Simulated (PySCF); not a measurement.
## NMR shielding calculation, with input and output: C3H4ClN3

C3H4ClN3, computed with GIAO B3LYP/pcSseg-1 NMR shielding, non-relativistic, gas phase (PySCF 2.14.0).

The geometry comes from this level: GFN2-xTB, MD frame at 2100 fs, 600 K. Figures and captions count atoms from 1; the log counts them from 0 in places.

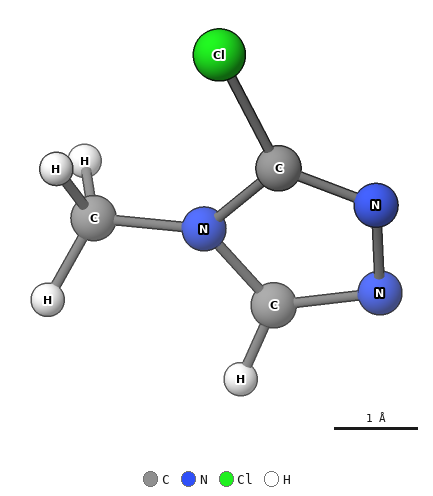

Figure 1. The input geometry (ball-and-stick view, seen at a tilt). Bond lengths as drawn: C–Cl 1.70 Å, C–H 1.04 to 1.13 Å, C–N 1.26 to 1.40 Å and N–N 1.37 Å.

## Input
```
{"job": {"kind": "nmr", "xc": "B3LYP", "basis": "pcSseg-1", "pop": false}, "charge": 0, "multiplicity": 1}
C      0.890321    -0.255896     0.419674
N      1.820003    -0.196105    -0.619163
C      1.536853     0.294516    -1.841503
N      2.613921     0.414493    -2.645407
N      3.640718    -0.094638    -1.894877
C      3.200258    -0.403405    -0.756478
Cl     3.935849    -0.907036     0.688173
H     -0.126257    -0.642816     0.104124
H      1.314034    -0.919638     1.124842
H      0.891132     0.672002     1.026620
H      0.554446     0.244562    -2.185356
```

The first line tells a small driver script what to run in PySCF; the rest is the geometry in Å.

Run on 1 CPU thread, shared host.

Run as:
```bash
OMP_NUM_THREADS=1 python <driver script> task.json out
```

## Output
```
coarse grid: 10552 points
cycle   1  E = -740.9792946137  dE =  1.420e+00  |g| = 4.937e-01  |ddm| = 3.191e+00
cycle   2  E = -740.8071905378  dE =  1.721e-01  |g| = 1.027e+00  |ddm| = 1.293e+00
cycle   3  E = -741.0369594238  dE = -2.298e-01  |g| = 1.260e-01  |ddm| = 8.626e-01
cycle   4  E = -741.0389321288  dE = -1.973e-03  |g| = 7.705e-02  |ddm| = 1.292e-01
cycle   5  E = -741.0402309976  dE = -1.299e-03  |g| = 1.610e-02  |ddm| = 6.676e-02
cycle   6  E = -741.0402833436  dE = -5.235e-05  |g| = 5.326e-03  |ddm| = 1.534e-02
cycle   7  E = -741.0402895819  dE = -6.238e-06  |g| = 1.175e-03  |ddm| = 4.487e-03
final grid: 99840 points
cycle   8  E = -741.0860047590  dE = -2.727e-05  |g| = 5.232e-03  |ddm| = 2.169e-02
cycle   9  E = -741.0859980579  dE =  6.701e-06  |g| = 7.614e-03  |ddm| = 1.059e-02
cycle  10  E = -741.0860110431  dE = -1.299e-05  |g| = 1.050e-03  |ddm| = 6.334e-03
cycle  11  E = -741.0860112541  dE = -2.111e-07  |g| = 4.490e-04  |ddm| = 1.020e-03
cycle  12  E = -741.0860112956  dE = -4.148e-08  |g| = 1.461e-04  |ddm| = 4.153e-04
cycle  13  E = -741.0860112998  dE = -4.180e-09  |g| = 2.946e-05  |ddm| = 1.115e-04
cycle  14  E = -741.0860113000  dE = -1.837e-10  |g| = 1.160e-05  |ddm| = 3.958e-05
```

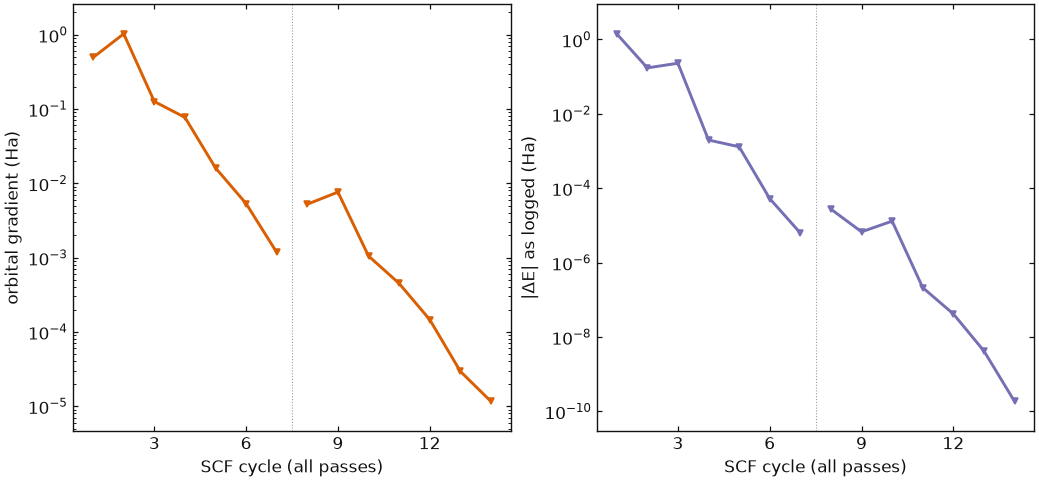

Figure 2. Convergence of the self-consistent field: orbital gradient and size of the energy change against the SCF cycle. The dotted line marks the change from a coarse to the final integration grid. The first 7 cycles use a coarse grid, the final grid takes over at cycle 8, and the field converges after 14 cycles in all.

```
converged SCF energy = -741.0860113000

GIAO shielding tensors (ppm)
atom      isotropic    diamagn.    paramagn.     s11        s22        s33       span
  0 C      154.006     245.952     -91.946    130.162    149.628    182.229     52.067
  1 N       62.679     325.485    -262.806    -76.362    108.644    155.757    232.119
  2 C       15.705     251.510    -235.804    -89.276     35.429    100.963    190.238
  3 N     -126.394     329.731    -456.126   -384.606   -144.295    149.717    534.323
  4 N      -88.720     328.533    -417.252   -320.031   -120.683    174.555    494.586
  5 C       42.120     251.911    -209.791    -28.084     66.065     88.380    116.465
  6 Cl     766.141    1144.377    -378.236    525.538    771.303   1001.581    476.043
  7 H       27.145      30.058      -2.913     22.302     25.563     33.570     11.268
  8 H       28.510      30.317      -1.807     23.296     30.447     31.788      8.492
  9 H       28.083      30.040      -1.957     24.032     24.999     35.218     11.186
 10 H       24.206      32.839      -8.633     22.212     22.533     27.874      5.662
```

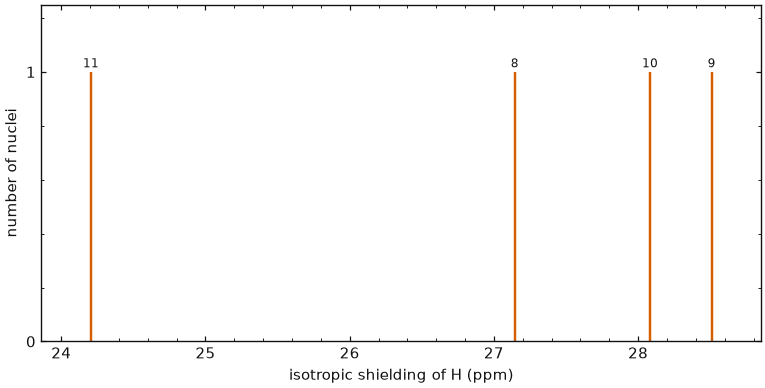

Figure 3. Isotropic shieldings of the hydrogen nuclei in this fixed geometry, labelled by atom number; shielding grows to the right, so chemical shift grows to the left. The least shielded is H11 (24.2 ppm), the most shielded H9 (28.5 ppm).

## Key numbers

```csv
quantity,value
outcome,converged
total energy,−741.086011 hartree
HOMO,−7.30 eV
LUMO,−0.65 eV
dipole moment,5.78 D
"isotropic shielding, C",15.7 to 154.0 ppm
"isotropic shielding, N",−126.4 to 62.7 ppm
"isotropic shielding, Cl",766.1 ppm
"isotropic shielding, H",24.2 to 28.5 ppm
wall time,13 s
peak memory,0.73 GiB
```

Hardware: one thread of Arm Neoverse V1. The machine was shared with other jobs.
